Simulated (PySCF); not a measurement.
Run report: GaF, geometry relaxation

System: GaF.
Method: HF/ccECP-aug-cc-pVDZ, RHF, core potentials ccecp (PySCF 2.14.0).

The geometry comes from this level: GFN2-xTB. Figures and captions count atoms from 1; the log counts them from 0 in places.

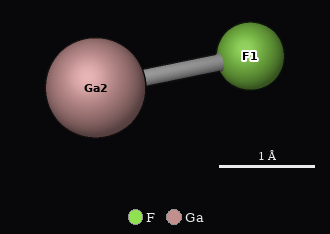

Figure 1. The structure as given in the input (ball-and-stick view, seen at a tilt; atoms are numbered from 1 in the order of the input). Sticks mark near contacts. Bond lengths as drawn: F–Ga 1.80 Å.

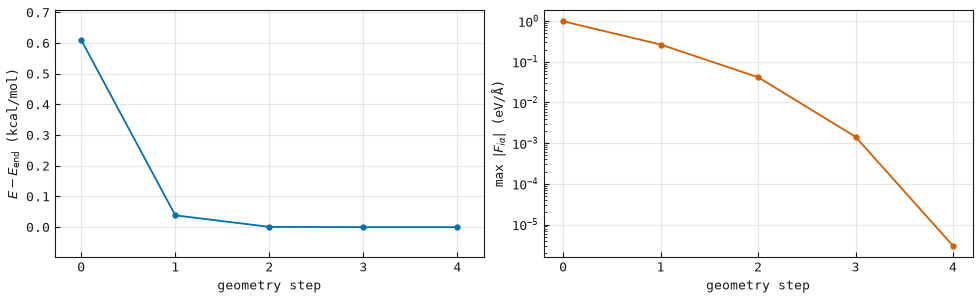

Figure 2. Progress of the relaxation, step by step (steps are counted from 0).

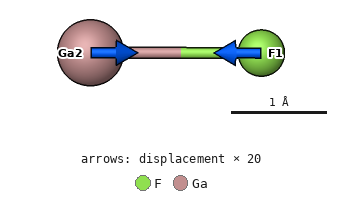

Figure 3. The starting structure with the displacements as blue arrows, magnified 20 times (ball-and-stick view, seen on its broad side). The two geometries are laid on each other by the best rigid fit. The largest moves after the best rigid fit, 0.026 Å, are those of F1 and Ga2. Largest moves by element: F 0.026 Å, Ga 0.026 Å. Distances before and after: F1–Ga2 1.799 → 1.748 Å. Over 4 geometry steps the energy falls by 0.61 kcal/mol. The largest force component goes from 0.99 to under 0.0001 eV/Å. (Atoms are counted from 1 in the order of the input.)

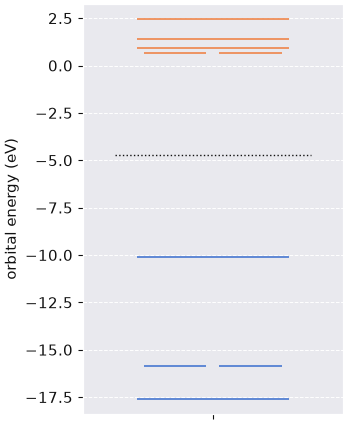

Figure 4. Orbital energies near the frontier; the dotted line parts filled from empty levels, and levels within 0.02 eV of each other stand side by side. Highest filled −10.10 eV, lowest empty 0.64 eV, 10.74 eV apart.

The input that produced these results follows, with the program's output.

## Input file (calc.py)
```python
from pyscf import gto
from pyscf.geomopt.geometric_solver import kernel as optimise

molecule = gto.Mole()
molecule.atom = '''
F      0.000000     0.000000     0.000000
Ga     0.000000     0.000000     3.399901
'''
molecule.spin = 0
molecule.charge = 0
molecule.ecp = {'F': 'ccecp', 'Ga': 'ccecp'}
molecule.basis = 'ccecp-aug-cc-pvdz'
molecule.max_memory = 1860
molecule.verbose = 3
molecule.unit = 'bohr'
molecule.build()

hf = molecule.RHF()
hf.conv_tol = 1e-10
converged, mol_eq = optimise(hf, maxsteps=60, convergence_set='GAU_TIGHT')
print('converged:', converged)
print(mol_eq.tostring())

hf.reset(mol_eq)
molecule = mol_eq
hf.kernel()
if not hf.converged:
    hf = hf.newton().run(hf.mo_coeff, hf.mo_occ)
energy = hf.e_tot
print(f'total energy: {energy:.8f} hartree')
```

Launched with:
```bash
OMP_NUM_THREADS=1 python calc.py
```

## Output
```
#|     Arguments passed to driver run_optimizer():      |#
convergence_set           GAU_TIGHT
customengine              <pyscf.geomopt.geometric_solver.PySCFEngine object>
maxiter                   60
----------------------------------------------------------
Custom engine selected.
Bonds will be generated from interatomic distances less than 1.20 times sum of covalent radii
6 internal coordinates being used (instead of 6 Cartesians)
Internal coordinate system (atoms numbered from 1):
Distance 1-2
Translation-X 1-2
Translation-Y 1-2
Translation-Z 1-2
Rotation-A 1-2
Rotation-B 1-2
Rotation-C 1-2
<class 'geometric.internal.Distance'> : 1
<class 'geometric.internal.TranslationX'> : 1
<class 'geometric.internal.TranslationY'> : 1
<class 'geometric.internal.TranslationZ'> : 1
<class 'geometric.internal.RotationA'> : 1
<class 'geometric.internal.RotationB'> : 1
<class 'geometric.internal.RotationC'> : 1
> ===== Optimization Info: ====
> Job type: Energy minimization
> Maximum number of optimization cycles: 60
> Initial / maximum trust radius (Angstrom): 0.100 / 0.300
> Convergence Criteria:
> Will converge when all 5 criteria are reached:
>  |Delta-E| < 1.00e-06
>  RMS-Grad  < 1.00e-05
>  Max-Grad  < 1.50e-05
>  RMS-Disp  < 4.00e-05
>  Max-Disp  < 6.00e-05
> === End Optimization Info ===

Geometry optimization cycle 1
Cartesian coordinates (Angstrom)
 Atom        New coordinates             dX        dY        dZ
   F   0.000000   0.000000   0.000000    0.000000  0.000000  0.000000
  Ga   0.000000   0.000000   1.799150    0.000000  0.000000  0.000000
converged SCF energy = -26.0820738562039
--------------- RHF_Scanner gradients ---------------
         x                y                z
0 F    -0.0000000000    -0.0000000000    -0.0191829115
1 Ga     0.0000000000     0.0000000000     0.0191829115
----------------------------------------------
cycle 1: E = -26.0820738562  dE = -26.0821  norm(grad) = 0.0271287
Step    0 : Gradient = 1.918e-02/1.918e-02 (rms/max) Energy = -26.0820738562
Hessian Eigenvalues: 5.00000e-02 5.00000e-02 5.00000e-02 ... 5.00000e-02 5.00000e-02 2.61837e-01

Geometry optimization cycle 2
Cartesian coordinates (Angstrom)
 Atom        New coordinates             dX        dY        dZ
   F   0.000000   0.000000   0.019385    0.000000  0.000000  0.019385
  Ga  -0.000000  -0.000000   1.779766   -0.000000 -0.000000 -0.019385
converged SCF energy = -26.0829844476938
--------------- RHF_Scanner gradients ---------------
         x                y                z
0 F     0.0000000000     0.0000000000    -0.0051677944
1 Ga    -0.0000000000    -0.0000000000     0.0051677944
----------------------------------------------
cycle 2: E = -26.0829844477  dE = -0.000910591  norm(grad) = 0.00730836
Step    1 : Displace = 1.938e-02/1.938e-02 (rms/max) Trust = 1.000e-01 (=) Grad = 5.168e-03/5.168e-03 (rms/max) E (change) = -26.0829844477 (-9.106e-04) Quality = 1.296
Hessian Eigenvalues: 5.00000e-02 5.00000e-02 5.00000e-02 ... 5.00000e-02 5.00000e-02 1.91299e-01

Geometry optimization cycle 3
Cartesian coordinates (Angstrom)
 Atom        New coordinates             dX        dY        dZ
   F   0.000000   0.000000   0.026532    0.000000  0.000000  0.007148
  Ga  -0.000000  -0.000000   1.772618   -0.000000 -0.000000 -0.007148
converged SCF energy = -26.0830443382477
--------------- RHF_Scanner gradients ---------------
         x                y                z
0 F     0.0000000000     0.0000000000     0.0008122873
1 Ga    -0.0000000000    -0.0000000000    -0.0008122873
----------------------------------------------
cycle 3: E = -26.0830443382  dE = -5.98906e-05  norm(grad) = 0.00114875
Step    2 : Displace = 7.148e-03/7.148e-03 (rms/max) Trust = 1.414e-01 (+) Grad = 8.123e-04/8.123e-04 (rms/max) E (change) = -26.0830443382 (-5.989e-05) Quality = 0.858
Hessian Eigenvalues: 5.00000e-02 5.00000e-02 5.00000e-02 ... 5.00000e-02 5.00000e-02 2.21368e-01

Geometry optimization cycle 4
Cartesian coordinates (Angstrom)
 Atom        New coordinates             dX        dY        dZ
   F   0.000000   0.000000   0.025561   -0.000000 -0.000000 -0.000971
  Ga  -0.000000  -0.000000   1.773589    0.000000  0.000000  0.000971
converged SCF energy = -26.0830457746646
--------------- RHF_Scanner gradients ---------------
         x                y                z
0 F    -0.0000000000    -0.0000000000    -0.0000279452
1 Ga     0.0000000000     0.0000000000     0.0000279452
----------------------------------------------
cycle 4: E = -26.0830457747  dE = -1.43642e-06  norm(grad) = 3.95205e-05
Step    3 : Displace = 9.709e-04/9.709e-04 (rms/max) Trust = 2.000e-01 (+) Grad = 2.795e-05/2.795e-05 (rms/max) E (change) = -26.0830457747 (-1.436e-06) Quality = 0.964
Hessian Eigenvalues: 5.00000e-02 5.00000e-02 5.00000e-02 ... 5.00000e-02 5.00000e-02 2.28984e-01

Geometry optimization cycle 5
Cartesian coordinates (Angstrom)
 Atom        New coordinates             dX        dY        dZ
   F   0.000000   0.000000   0.025594    0.000000  0.000000  0.000032
  Ga  -0.000000  -0.000000   1.773557   -0.000000 -0.000000 -0.000032
converged SCF energy = -26.0830457763707
--------------- RHF_Scanner gradients ---------------
         x                y                z
0 F     0.0000000000    -0.0000000000    -0.0000000505
1 Ga    -0.0000000000     0.0000000000     0.0000000505
----------------------------------------------
cycle 5: E = -26.0830457764  dE = -1.70611e-09  norm(grad) = 7.14813e-08
Step    4 : Displace = 3.229e-05/3.229e-05 (rms/max) Trust = 2.828e-01 (+) Grad = 5.054e-08/5.054e-08 (rms/max) E (change) = -26.0830457764 (-1.706e-09) Quality = 1.001
Hessian Eigenvalues: 5.00000e-02 5.00000e-02 5.00000e-02 ... 5.00000e-02 5.00000e-02 2.28984e-01
Converged! =D

converged: True
F           0.00000000        0.00000000        0.02559356
Ga         -0.00000000       -0.00000000        1.77355657
converged SCF energy = -26.083045776372
total energy: -26.08304578 hartree
```

## Trajectory as extended XYZ (Å, eV, eV/Å), 5 frames, from step=0 to step=4
```
2
Properties=species:S:1:pos:R:3:forces:R:3 step=0 energy=-709.72939
F     0.0000    0.0000    0.0000    0.0000   0.0000   0.9864
Ga    0.0000    0.0000    1.7992    0.0000   0.0000  -0.9864
2
Properties=species:S:1:pos:R:3:forces:R:3 step=1 energy=-709.75416
F     0.0000    0.0000    0.0194    0.0000   0.0000   0.2657
Ga    0.0000    0.0000    1.7798    0.0000   0.0000  -0.2657
2
Properties=species:S:1:pos:R:3:forces:R:3 step=2 energy=-709.75579
F     0.0000    0.0000    0.0265    0.0000   0.0000  -0.0418
Ga    0.0000    0.0000    1.7726    0.0000   0.0000   0.0418
2
Properties=species:S:1:pos:R:3:forces:R:3 step=3 energy=-709.75583
F     0.0000    0.0000    0.0256    0.0000   0.0000   0.0014
Ga    0.0000    0.0000    1.7736    0.0000   0.0000  -0.0014
2
Properties=species:S:1:pos:R:3:forces:R:3 step=4 energy=-709.75583
F     0.0000    0.0000    0.0256    0.0000   0.0000   0.0000
Ga    0.0000    0.0000    1.7736    0.0000   0.0000   0.0000
```

## Results in brief

```tsv
quantity	value
outcome	converged
total energy	−26.083046 hartree
basis functions	44
HOMO	−10.10 eV
LUMO	0.64 eV
dipole moment	2.26 D
hardware	1 thread of Arm Neoverse V1, 24 GiB of memory available, shared host
wall time	13 s
peak memory	0.14 GiB
```
